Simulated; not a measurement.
# Run report: Si2H6Cl, geometry relaxation

The run: geometry relaxation of Si2H6Cl, multiplicity 2. Method and program: UKS revPBE-D4/cc-pVDZ.

The input holds or restrains some coordinates. It belongs to a series of runs on one base structure; here: pulled along the bonds that form and break, towards end A. Figures and captions count atoms from 1; the log counts them from 0 in places.

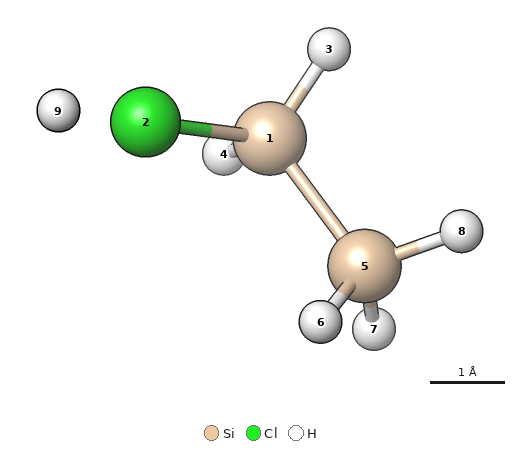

Fig. 1: The input geometry (ball-and-stick view, seen at a tilt; atoms are numbered from 1 in the order of the input). Bond lengths as drawn: Cl–Si 2.38 Å, H–Si 1.46 Å and Si–Si 2.22 Å.

### Summary

```json
{"quantity": "outcome", "value": "converged under the restraints of the input"}
{"quantity": "total energy", "value": "−28368.7851 eV"}
{"quantity": "mean-field energy", "value": "−28368.2830 eV"}
{"quantity": "⟨S²⟩", "value": "0.750"}
{"quantity": "largest force (length of the vector) at the end, held atoms and coordinates included", "value": "0.315 eV/Å"}
{"quantity": "hardware", "value": "2 threads of Intel Xeon @ 2.50GHz (Skylake/Cascade Lake), 12 GiB of memory available, shared host"}
{"quantity": "wall time", "value": "22 s (CPU time 43 s)"}
{"quantity": "peak memory", "value": "0.18 GiB"}
```

### Input
```yaml
crystal:
  periodic: [false, false, false]
  atoms:
    - { symbol: Si, position_ang: [0.0, 0.0, 0.0] }
    - { symbol: Cl, position_ang: [0.0, 0.0, 2.38] }
    - { symbol: H, position_ang: [1.3768, 0.0, -0.4862] }
    - { symbol: H, position_ang: [-0.6877, 1.1914, -0.4862] }
    - { symbol: Si, position_ang: [-1.0456, -1.8115, -0.7393] }
    - { symbol: H, position_ang: [-1.7029, -2.4846, 0.3772] }
    - { symbol: H, position_ang: [-2.0454, -1.4265, -1.7311] }
    - { symbol: H, position_ang: [-0.0777, -2.7173, -1.3511] }
    - { symbol: H, position_ang: [0.0, 0.0, 4.05] }
magnetization:
  spin_polarized: true
  initial_magnetization: 1
basis:
  gaussian: { orbitals: cc-pVDZ }
hamiltonian:
  xc: revpbe
  dispersion: d4
relax:
  f_tol: 0.15
  max_steps: 25
  restrain:
    - { distance: [1, 8], at: 2.57, k: 30.0 }
    - { distance: [0, 1], at: 2.13, k: 30.0 }
```

Launched with:
```bash
dft run input.yaml --threads 2 --pin off --max-ram 3072MiB --backend cpu --events-out ev --progress --plain --runs-dir out
```

### What the program printed
```
The last accepted step is kept in [file] (removed where the run ends without a failure and the disk answers)
Engine: dft, x86_64-unknown-linux-gnu
Functional definition: revPBE
  parameter kappa = 1.245
  parameter beta = 0.06672455060314922
  exchange = pbe_x(kappa = kappa, mu = beta*pi^2/3)
  correlation = pbe_c(beta = beta)
1088 factors; their error is unknown
mean field evaluation 1: about -28366.3911 eV, gradient 1.1e1 eV
mean field evaluation 2: about -28366.6913 eV, gradient 9.5e0 eV
mean field evaluation 4: about -28367.6276 eV, gradient 1.2e0 eV
mean field evaluation 8: about -28367.6419 eV, gradient 2.6e-2 eV
mean field evaluation 16: about -28367.6105 eV, gradient 3.9e-5 eV
mean field -28367.61049358 eV, -1042.4904573820 hartree, gradient 3.9e-5 eV, S^2 0.758833; 0 other end points of the search recorded, 0 dependent functions left out
the calculation of the forces begins
reference -28367.61055049 eV, -1042.4904594733 hartree; 26, 25 occupied and 58, 59 virtual orbitals, 1088 factors
relax step   1: F+E_penalty+E_count = -28368.12151497 eV  Δ(F+E_penalty+E_count) = +0.000e0 eV  max|allowed force component| = 1.077e0 eV/Å  E_restraint = 13.08750000 eV  max|allowed force component, restraints' pulls added| = 3.463e1 eV/Å  Δτ_max = 0.0000 Å  (28 SCF iters, accepted)
  distance Cl 1 - H 8 = 1.6700 Å
  distance Si 0 - Cl 1 = 2.3800 Å
these checks for a lower state are left out or cut short: starts, cluster_reference, orbital_swaps, neighbouring_geometries, increment
1088 factors; their error is unknown
mean field -28367.88654745 eV, -1042.5006021746 hartree, gradient 3.5e-5 eV, S^2 0.751999; 0 other end points of the search recorded, 0 dependent functions left out
the calculation of the forces begins
reference -28367.88660589 eV, -1042.5006043224 hartree; 26, 25 occupied and 58, 59 virtual orbitals, 1088 factors
relax step   2: F+E_penalty+E_count = -28368.41844140 eV  Δ(F+E_penalty+E_count) = -2.969e-1 eV  max|allowed force component| = 1.021e0 eV/Å  E_restraint = 3.85805148 eV  max|allowed force component, restraints' pulls added| = 1.748e1 eV/Å  Δτ_max = 0.1986 Å  (30 SCF iters, accepted)
  distance Cl 1 - H 8 = 2.0652 Å
  distance Si 0 - Cl 1 = 2.1787 Å
these checks for a lower state are left out or cut short: starts, cluster_reference, orbital_swaps, neighbouring_geometries, increment
1088 factors; their error is unknown
mean field -28368.03535414 eV, -1042.5060707196 hartree, gradient 2.6e-5 eV, S^2 0.750441; 0 other end points of the search recorded, 0 dependent functions left out
the calculation of the forces begins
reference -28368.03541309 eV, -1042.5060728862 hartree; 26, 25 occupied and 58, 59 virtual orbitals, 1088 factors
relax step   3: F+E_penalty+E_count = -28368.56836143 eV  Δ(F+E_penalty+E_count) = -1.499e-1 eV  max|allowed force component| = 9.049e-1 eV/Å  E_restraint = 0.47704699 eV  max|allowed force component, restraints' pulls added| = 5.178e0 eV/Å  Δτ_max = 0.1944 Å  (29 SCF iters, accepted)
  distance Cl 1 - H 8 = 2.4063 Å
  distance Si 0 - Cl 1 = 2.0594 Å
these checks for a lower state are left out or cut short: starts, cluster_reference, orbital_swaps, neighbouring_geometries, increment
1088 factors; their error is unknown
mean field evaluation 32: about -28368.2726 eV, gradient 2.3e-2 eV
mean field -28368.24208256 eV, -1042.5136678489 hartree, gradient 5.5e-5 eV, S^2 0.750284; 0 other end points of the search recorded, 0 dependent functions left out
the calculation of the forces begins
reference -28368.24214228 eV, -1042.5136700436 hartree; 26, 25 occupied and 58, 59 virtual orbitals, 1088 factors
relax step   4: F+E_penalty+E_count = -28368.75271795 eV  Δ(F+E_penalty+E_count) = -1.844e-1 eV  max|allowed force component| = 3.239e-1 eV/Å  E_restraint = 0.00006494 eV  max|allowed force component, restraints' pulls added| = 2.822e-1 eV/Å  Δτ_max = 0.1943 Å  (26 SCF iters, accepted)
  distance Cl 1 - H 8 = 2.5685 Å
  distance Si 0 - Cl 1 = 2.1286 Å
these checks for a lower state are left out or cut short: starts, cluster_reference, orbital_swaps, neighbouring_geometries, increment
1088 factors; their error is unknown
mean field -28368.27101562 eV, -1042.5147311194 hartree, gradient 1.5e-5 eV, S^2 0.750285; 0 other end points of the search recorded, 0 dependent functions left out
the calculation of the forces begins
reference -28368.27107521 eV, -1042.5147333091 hartree; 26, 25 occupied and 58, 59 virtual orbitals, 1088 factors
relax step   5: F+E_penalty+E_count = -28368.77587576 eV  Δ(F+E_penalty+E_count) = -2.316e-2 eV  max|allowed force component| = 2.132e-1 eV/Å  E_restraint = 0.00037878 eV  max|allowed force component, restraints' pulls added| = 1.059e-1 eV/Å  Δτ_max = 0.1521 Å  (27 SCF iters, accepted)
  distance Cl 1 - H 8 = 2.5714 Å
  distance Si 0 - Cl 1 = 2.1252 Å
these checks for a lower state are left out or cut short: starts, cluster_reference, orbital_swaps, neighbouring_geometries, increment
1088 factors; their error is unknown
mean field -28368.27624901 eV, -1042.5149234429 hartree, gradient 2.2e-5 eV, S^2 0.750297; 0 other end points of the search recorded, 0 dependent functions left out
the calculation of the forces begins
reference -28368.27630807 eV, -1042.5149256131 hartree; 26, 25 occupied and 58, 59 virtual orbitals, 1088 factors
relax step   6: F+E_penalty+E_count = -28368.77439094 eV  Δ(F+E_penalty+E_count) = +1.485e-3 eV  max|allowed force component| = 4.309e-1 eV/Å  E_restraint = 0.00741564 eV  max|allowed force component, restraints' pulls added| = 4.612e-1 eV/Å  Δτ_max = 0.1952 Å  (27 SCF iters, rejected (line search))
  distance Cl 1 - H 8 = 2.5902 Å
  distance Si 0 - Cl 1 = 2.1392 Å
these checks for a lower state are left out or cut short: starts, cluster_reference, orbital_swaps, neighbouring_geometries, increment
1088 factors; their error is unknown
mean field -28368.27841650 eV, -1042.5150030968 hartree, gradient 4.8e-5 eV, S^2 0.750293; 0 other end points of the search recorded, 0 dependent functions left out
the calculation of the forces begins
reference -28368.27847565 eV, -1042.5150052705 hartree; 26, 25 occupied and 58, 59 virtual orbitals, 1088 factors
relax step   7: F+E_penalty+E_count = -28368.78166465 eV  Δ(F+E_penalty+E_count) = -5.789e-3 eV  max|allowed force component| = 2.152e-1 eV/Å  E_restraint = 0.00015984 eV  max|allowed force component, restraints' pulls added| = 1.724e-1 eV/Å  Δτ_max = 0.0952 Å  (25 SCF iters, accepted)
  distance Cl 1 - H 8 = 2.5692 Å
  distance Si 0 - Cl 1 = 2.1268 Å
these checks for a lower state are left out or cut short: starts, cluster_reference, orbital_swaps, neighbouring_geometries, increment
1088 factors; their error is unknown
mean field -28368.28297836 eV, -1042.5151707419 hartree, gradient 4.5e-5 eV, S^2 0.750296; 0 other end points of the search recorded, 0 dependent functions left out
the calculation of the forces begins
reference -28368.28303712 eV, -1042.5151729014 hartree; 26, 25 occupied and 58, 59 virtual orbitals, 1088 factors
relax step   8: F+E_penalty+E_count = -28368.78504955 eV  Δ(F+E_penalty+E_count) = -3.385e-3 eV  max|allowed force component| = 3.144e-1 eV/Å  E_restraint = 0.00082006 eV  max|allowed force component, restraints' pulls added| = 1.474e-1 eV/Å  Δτ_max = 0.0957 Å  (25 SCF iters, accepted)
  distance Cl 1 - H 8 = 2.5773 Å
  distance Si 0 - Cl 1 = 2.1310 Å
1088 factors; their error is unknown
mean field evaluation 64: about -28368.2829 eV, gradient 2.2e0 eV
```

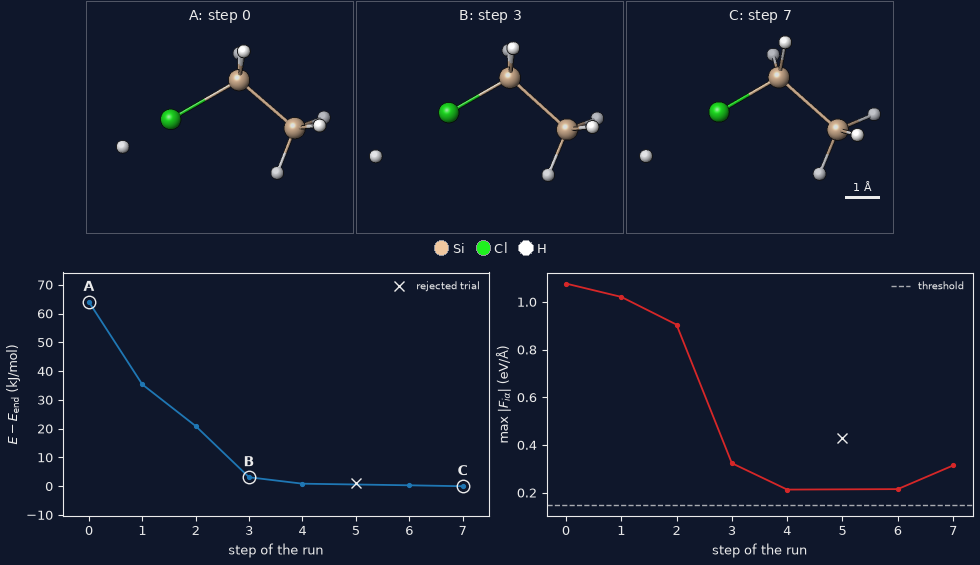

Fig. 2: Frames of the restrained relaxation (ball-and-stick view, seen on its broad side) above the curves, on which the letters mark them (the first geometry is step 0 here and step 1 in the log).

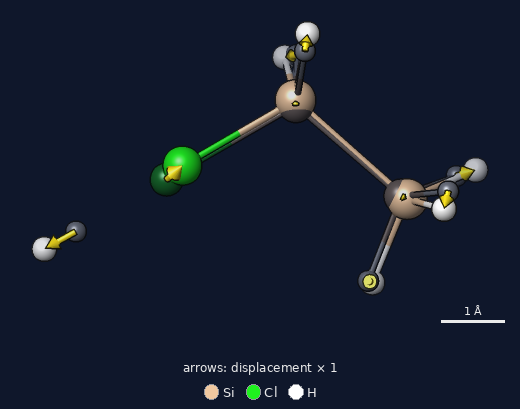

Fig. 3: Start (faint) and end (solid) with the displacements as yellow arrows, at true length (ball-and-stick view, seen on its broad side). The two geometries are laid on each other by the best rigid fit. H9 moves most after the best rigid fit: 0.58 Å. By element the largest moves are H 0.58 Å, Cl 0.43 Å, Si 0.10 Å. Among the contacts that change: Si1–Cl2 2.380 → 2.131 Å, Si1–Si5 2.218 → 2.379 Å, Si1–H3 1.460 → 1.517 Å. Among the angles that change: H3–Si1–Si5 109.5° → 112.2°. After 7 geometry steps the energy has fallen by 64.0 kJ/mol. The largest force component goes from 1.1 to 0.31 eV/Å. The line search rejected the trial step at point 5 (counted from 0) and went back. (Atoms are counted from 1 in the order of the input.)

```
mean field -28368.28297836 eV, -1042.5151707419 hartree, gradient 4.5e-5 eV, S^2 0.750296; 1 other end points of the search recorded, 0 dependent functions left out
the calculation of the forces begins
reference -28368.28303712 eV, -1042.5151729014 hartree; 26, 25 occupied and 58, 59 virtual orbitals, 1088 factors
Total energy: -28368.78510831 eV, -1042.5336236774 hartree
Atom 0 at     0.017778     0.077678    -0.039848 Å, force    -0.016651    -0.015287    -0.042699 eV/Å
Atom 1 at     0.288372    -0.085589     2.067601 Å, force     0.005349     0.018059    -0.314409 eV/Å
Atom 2 at     1.387957     0.241969    -0.669504 Å, force    -0.118974     0.001170     0.074170 eV/Å
Atom 3 at    -0.805646     1.323410    -0.309765 Å, force     0.083924    -0.107185     0.072450 eV/Å
Atom 4 at    -1.089958    -1.886569    -0.796937 Å, force    -0.015034    -0.062137    -0.004699 eV/Å
Atom 5 at    -1.995336    -2.386739     0.314645 Å, force     0.085675     0.053952    -0.144545 eV/Å
Atom 6 at    -1.924597    -1.576214    -2.031511 Å, force     0.113352    -0.027510     0.147352 eV/Å
Atom 7 at    -0.073298    -2.961074    -1.149881 Å, force    -0.125125     0.133859     0.066651 eV/Å
Atom 8 at     0.012229     0.004628     4.628500 Å, force    -0.012517     0.005080     0.145729 eV/Å
Dipole moment:    -0.068336    -0.027045    -0.333961 e Å
```

### Trajectory as extended XYZ (Å, eV, eV/Å), 8 frames, from step=1 to step=8
```
9
Properties=species:S:1:pos:R:3:forces:R:3 step=1 energy=-28368.12151
Si    0.0000    0.0000    0.0000    0.3623   0.5876   1.0772
Cl    0.0000    0.0000    2.3800    0.0165   0.0071  -0.1326
H     1.3768    0.0000   -0.4862    0.9404   0.1415  -0.0999
H    -0.6877    1.1914   -0.4862   -0.3704   0.9053  -0.0892
Si   -1.0456   -1.8115   -0.7393   -0.4287  -0.7852  -0.0630
H    -1.7029   -2.4846    0.3772   -0.4639  -0.4867   0.6394
H    -2.0454   -1.4265   -1.7311   -0.6574   0.2225  -0.6568
H    -0.0777   -2.7173   -1.3511    0.5930  -0.6114  -0.3930
H     0.0000    0.0000    4.0500    0.0084   0.0194  -0.2820
9
Properties=species:S:1:pos:R:3:forces:R:3 step=2 energy=-28368.41844
Si    0.0051    0.0085    0.0047    0.2679   0.4672   1.0212
Cl    0.0004    0.0003    2.1834    0.0533   0.0665  -0.8728
H     1.3900    0.0029   -0.4865    0.7324   0.1445  -0.0651
H    -0.6921    1.2044   -0.4862   -0.2578   0.7181  -0.0536
Si   -1.0517   -1.8225   -0.7408   -0.3618  -0.6478  -0.1286
H    -1.7101   -2.4923    0.3862   -0.3806  -0.3986   0.5234
H    -2.0543   -1.4241   -1.7398   -0.4985   0.1456  -0.5211
H    -0.0700   -2.7261   -1.3564    0.4426  -0.5009  -0.3253
H     0.0002    0.0003    4.2486    0.0025   0.0054   0.4219
9
Properties=species:S:1:pos:R:3:forces:R:3 step=3 energy=-28368.56836
Si    0.0096    0.0169   -0.0226    0.1836   0.3233  -0.3467
Cl    0.0031    0.0039    2.0367    0.0626   0.0805   0.9049
H     1.4082    0.0076   -0.4897    0.5985   0.1477  -0.1646
H    -0.6976    1.2229   -0.4891   -0.1868   0.6028  -0.1526
Si   -1.0608   -1.8387   -0.7464   -0.2533  -0.4433  -0.2333
H    -1.7184   -2.5012    0.3969   -0.2906  -0.3070   0.3860
H    -2.0647   -1.4223   -1.7514   -0.3921   0.0221  -0.4025
H    -0.0618   -2.7377   -1.3640    0.2777  -0.4272  -0.2562
H     0.0000    0.0002    4.4430    0.0004   0.0011   0.2651
9
Properties=species:S:1:pos:R:3:forces:R:3 step=4 energy=-28368.75272
Si    0.0244    0.0449   -0.0595    0.0475   0.0746   0.3239
Cl    0.0319    0.0452    2.0691    0.0314   0.0352  -0.2338
H     1.4499    0.0643   -0.5166    0.1859   0.0633  -0.0408
H    -0.6744    1.2892   -0.5106   -0.0519   0.1946  -0.0299
Si   -1.0811   -1.8748   -0.7836   -0.0681  -0.1162  -0.0387
H    -1.7470   -2.5382    0.3832   -0.0855  -0.0792   0.0927
H    -2.1075   -1.4780   -1.8035   -0.1200  -0.0275  -0.1375
H    -0.0823   -2.8071   -1.4024    0.0618  -0.1435  -0.0849
H     0.0035    0.0060    4.6371   -0.0010  -0.0012   0.1489
9
Properties=species:S:1:pos:R:3:forces:R:3 step=5 energy=-28368.77588
Si    0.0232    0.0564   -0.0433    0.0257   0.0077   0.0717
Cl    0.1780    0.0033    2.0756   -0.0023  -0.0073  -0.2132
H     1.4256    0.1396   -0.5844    0.0438   0.0276  -0.0237
H    -0.7267    1.3090   -0.4139   -0.0159   0.0430   0.0221
Si   -1.0890   -1.8870   -0.7939    0.0117   0.0165   0.0218
H    -1.8509   -2.4939    0.3515   -0.0509  -0.0302   0.0332
H    -2.0438   -1.5186   -1.9006   -0.0271  -0.0073  -0.0491
H    -0.0824   -2.8772   -1.3174    0.0237  -0.0516  -0.0119
H    -0.0164    0.0199    4.6396   -0.0087   0.0017   0.1490
9
Properties=species:S:1:pos:R:3:forces:R:3 step=6 energy=-28368.77439 accepted=F
Si    0.0273    0.0731   -0.0345    0.0016   0.0485  -0.0213
Cl    0.3520   -0.0853    2.0739   -0.0159   0.0004  -0.4309
H     1.3898    0.2501   -0.7003   -0.2522  -0.0297   0.1399
H    -0.8071    1.3298   -0.2718    0.1547  -0.2413   0.0711
Si   -1.0954   -1.8988   -0.7959   -0.0104  -0.0165  -0.0146
H    -2.0060   -2.4215    0.3090    0.1531   0.1031  -0.2010
H    -1.9339   -1.5610   -2.0293    0.1707  -0.0635   0.2300
H    -0.0747   -2.9699   -1.1700   -0.1846   0.1927   0.0882
H    -0.0346    0.0350    4.6323   -0.0170   0.0063   0.1388
9
Properties=species:S:1:pos:R:3:forces:R:3 step=7 energy=-28368.78166
Si    0.0257    0.0645   -0.0483   -0.0189   0.0810   0.0846
Cl    0.2222   -0.0347    2.0671    0.0307  -0.0360  -0.2152
H     1.4168    0.2065   -0.6221   -0.0526  -0.0245   0.0018
H    -0.7557    1.3263   -0.3398    0.0157  -0.0742  -0.0198
Si   -1.0901   -1.8914   -0.7935   -0.0158  -0.0379  -0.0435
H    -1.9308   -2.4563    0.3274    0.0286   0.0498  -0.0302
H    -1.9872   -1.5520   -1.9654    0.0487  -0.0055   0.0363
H    -0.0848   -2.9304   -1.2385   -0.0261   0.0435   0.0366
H     0.0016    0.0190    4.6263   -0.0103   0.0038   0.1495
9
Properties=species:S:1:pos:R:3:forces:R:3 step=8 energy=-28368.78505
Si    0.0178    0.0777   -0.0398   -0.0167  -0.0153  -0.0427
Cl    0.2884   -0.0856    2.0676    0.0053   0.0181  -0.3144
H     1.3880    0.2420   -0.6695   -0.1190   0.0012   0.0742
H    -0.8056    1.3234   -0.3098    0.0839  -0.1072   0.0725
Si   -1.0900   -1.8866   -0.7969   -0.0150  -0.0621  -0.0047
H    -1.9953   -2.3867    0.3146    0.0857   0.0540  -0.1445
H    -1.9246   -1.5762   -2.0315    0.1134  -0.0275   0.1474
H    -0.0733   -2.9611   -1.1499   -0.1251   0.1339   0.0667
H     0.0122    0.0046    4.6285   -0.0125   0.0051   0.1457
```
